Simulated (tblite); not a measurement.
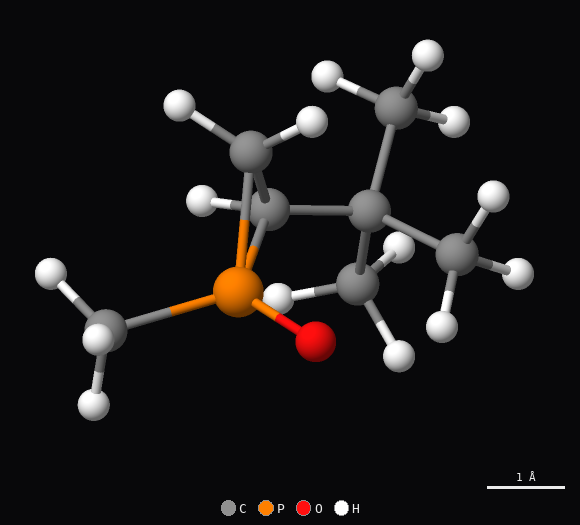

C7H15OP, before the relaxation. A ball-and-stick model, seen from a free direction.

Level of theory: GFN2-xTB geometry optimisation, gas phase (tblite 0.8.0).

```xyz
24

C    -1.2531   -0.3996   -1.4311
C    -1.0708    0.1127   -0.0283
C    -1.6316   -1.0052    0.8780
C    -1.9754    1.3063    0.2750
C     0.3490    0.3387    0.3802
C     1.2577    1.2945   -0.3199
P     1.7401   -0.4705   -0.3972
C     3.2520   -0.8007    0.5633
O     1.7216   -1.0406   -1.7707
H    -2.3103   -0.8271   -1.4440
H    -0.6154   -1.2319   -1.7171
H    -1.2540    0.4216   -2.1918
H    -1.0570   -1.1693    1.7910
H    -1.7351   -1.9401    0.3057
H    -2.6996   -0.7164    1.1686
H    -1.7646    1.6907    1.3089
H    -3.0420    0.9459    0.3238
H    -1.8793    2.0683   -0.4910
H     0.4598    0.3959    1.5029
H     1.0462    1.7271   -1.2894
H     1.8534    1.9651    0.3399
H     3.1518   -1.8264    0.9970
H     3.3594   -0.0856    1.4100
H     4.0855   -0.7336   -0.1564
```

Predict the outcome.

Answer. The energy falls by 22.2 kcal/mol in 158 geometry steps. H15 moves most after the best rigid fit: 0.88 Å. Largest moves by element: H 0.88 Å, O 0.71 Å, C 0.42 Å, P 0.13 Å. Among the contacts that change: C5–C6 1.493 → 1.565 Å, C1–H10 1.140 → 1.088 Å, C4–H17 1.127 → 1.087 Å, C6–H21 1.114 → 1.080 Å. Bond angles that change, for instance: C6–P7–O9 113.9° → 123.2°, C5–C6–H20 123.8° → 115.8°, C5–P7–C8 119.9° → 112.1°. Among other motions, torsion angles change about C2–C3 by about 40°, C2–C5 by about 25°.

Step by step:

```tsv
step	E − E(0), kcal/mol
0	0.00
1	-8.17
2	-10.57
3	-12.02
4	-13.50
5	-14.38
6	-15.17
7	-15.66
8	-16.16
9	-16.62
10	-17.02
18	-18.81
26	-19.98
33	-20.82
41	-21.35
49	-21.63
57	-21.80
65	-21.88
72	-21.91
80	-21.93
88	-21.93
96	-21.95
103	-21.97
111	-21.99
119	-22.02
127	-22.08
135	-22.17
142	-22.19
150	-22.20
158	-22.20
```

The structure at the end:

```xyz
24

C    -1.3852   -0.1079   -1.4634
C    -1.1094    0.1058    0.0245
C    -1.4731   -1.1722    0.7865
C    -1.9474    1.2822    0.5383
C     0.3588    0.3856    0.2995
C     1.2808    1.1420   -0.7142
P     1.7106   -0.5916   -0.4084
C     3.1160   -0.7587    0.7476
O     1.5852   -1.6447   -1.4283
H    -2.3950   -0.4904   -1.5978
H    -0.6860   -0.8270   -1.8801
H    -1.3070    0.8257   -2.0164
H    -1.2715   -1.0595    1.8504
H    -0.8789   -2.0016    0.4069
H    -2.5267   -1.4098    0.6591
H    -1.8298    1.4023    1.6137
H    -3.0004    1.1143    0.3250
H    -1.6415    2.2070    0.0533
H     0.5172    0.7178    1.3216
H     0.8427    1.3561   -1.6781
H     1.8440    1.9730   -0.3150
H     3.0204   -1.7163    1.2561
H     3.1320    0.0528    1.4663
H     4.0327   -0.7649    0.1604
```

The end point in the same view:

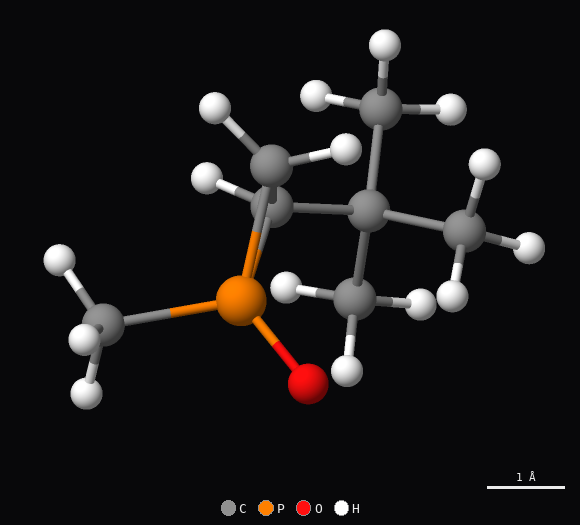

Run time: the GFN2-xTB geometry optimisation behind this (24 atoms in its input) took 1.2 s on one thread of Arm Neoverse V2, with a peak memory of 0.18 GiB. The host was shared with other jobs.
